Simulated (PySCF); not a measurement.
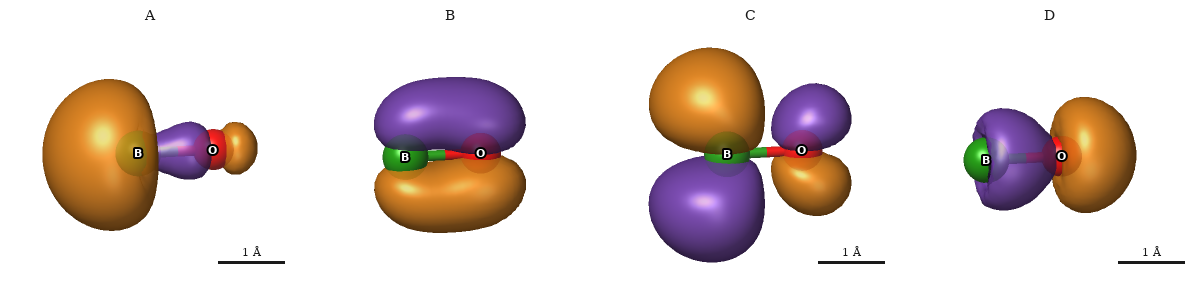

Figure 1: BO (charge +1). Four frontier orbitals, each drawn at the value that holds 80 % of its norm (orange and purple are the two phases), in no order; of a degenerate pair one member is drawn.

Method: PBE0/def2-SVPD, non-relativistic Hamiltonian with scalar-relativistic core potentials where named, at a bond length of 1.188 Å (PySCF).

Name the orbitals and rank them from lowest to highest energy.

Orbital D: σ, occupied, −21.51 eV; mainly on O (75 %).
Orbital B: π, occupied, −20.03 eV; mainly on O (70 %).
Orbital A: σ, empty, −16.01 eV; mainly on B (80 %).
Orbital C: π, empty, −8.97 eV; mainly on B (80 %).
